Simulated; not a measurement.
## Electronic structure of CH3FN2Si in real space

```xyz
8

N    -1.6028   -0.5720    0.7379
Si   -0.2582   -0.7520   -0.1144
N     1.9197    0.6524   -1.0195
C     0.8654    0.7487   -0.3400
F     0.4721    1.8924    0.2551
H     2.4365    1.5416   -1.0646
H    -2.2521   -1.3424    0.8937
H     0.3366   -1.9204   -0.8154
```

Computed with an electronic-structure code, UKS B3LYP/def2-SVP.

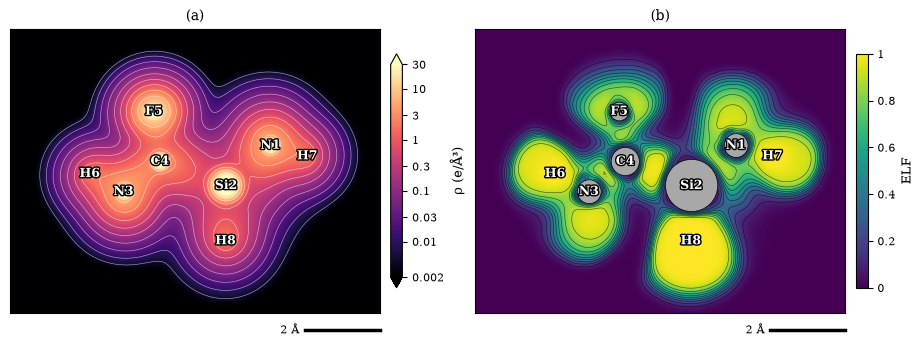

Figure 1. (a) electron density; (b) ELF on the molecular plane. Grey discs cover the atomic cores in the ELF map.

> Interpret the plot.

The section cuts through N, Si, C, F and H sites.
C–N (1.26 Å): ρ is about 2.9 e/Å³ halfway; the ELF peaks at about 0.90 between the atoms; a multiple bond.
C–F (1.35 Å): the density is about 2.2 e/Å³ at the midpoint, with its minimum of 1.7 e/Å³ about 0.5 Å from C; the ELF peaks at about 0.85 between the atoms (a shared but strongly polarised pair).
Si–N (1.60 Å): ρ at the midpoint is about 1.3 e/Å³; the ELF peaks at about 0.85 between the atoms, as expected for a shared but strongly polarised pair.
C–Si (1.89 Å): the density is about 0.97 e/Å³ at the midpoint; the ELF peaks at about 1 between the atoms, as expected for localised, covalent bonding.
N–H (1.02 Å): the density is about 2.7 e/Å³ at the midpoint; the ELF climbs to about 1 towards the hydrogen, as it does in any bond to H; an ordinary covalent bond to hydrogen.
The ELF also peaks beside N3, N1 and F5, away from the bonds: lone-pair regions.

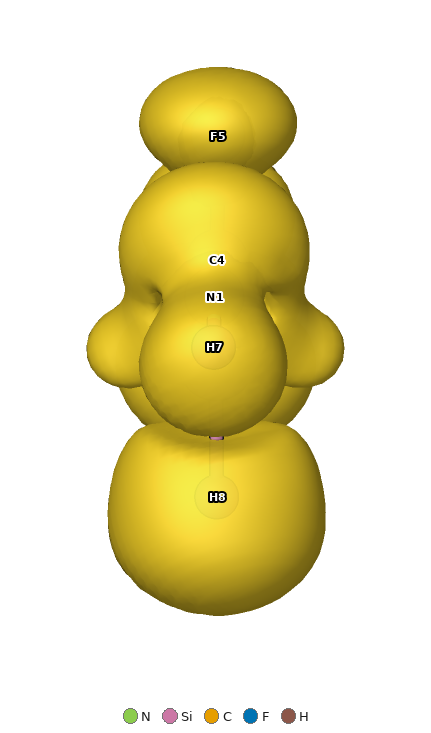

Figure 2. Isosurface of the electron localisation function at 0.75 (yellow), seen at an oblique angle. Core shells and regions of very low density are left out.

> Identify the bonds, lone pairs and shells in this picture.

The surface consists of one region between bonded C–Si atoms (shared pairs), one region around a hydrogen nucleus, one region on F in which the atom's valence shell and bonds are merged, one joined region spread over several atoms (H, N), in which their bonds and any lone pairs are merged and one joined region spread over several atoms (H, N, Si), in which their bonds and any lone pairs are merged.

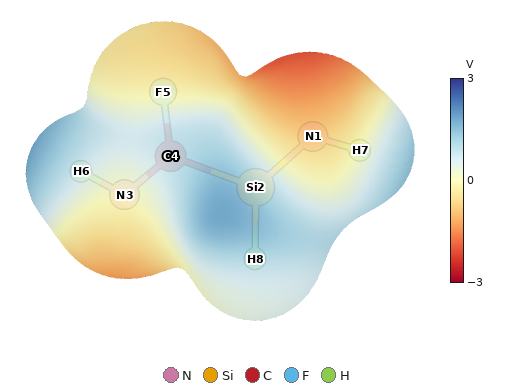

Figure 3. The molecular electrostatic potential painted on the density surface at 0.002 e/bohr³, seen across its widest extent; the colour scale runs from red (negative) to blue (positive).

> Describe the electrostatic potential map.

The most negative region (about −2.0 V, or −46 kcal/mol for a unit charge) lies over N1, the most positive (about +1.8 V, or +42 kcal/mol for a unit charge) over Si2 and H6. N1 is a likely acceptor of a hydrogen bond.

Timing: the B3LYP/def2-SVP relaxation behind this (8 atoms in its input) took 82 s of wall time on 2 threads of Arm Neoverse V1, with a peak memory of 0.26 GiB. The command was `dft run input.yaml --threads 2 --pin off --max-ram 3072MiB --backend cpu --events-out ev --progress --plain --runs-dir out`. The host was shared, and the program was a development build.
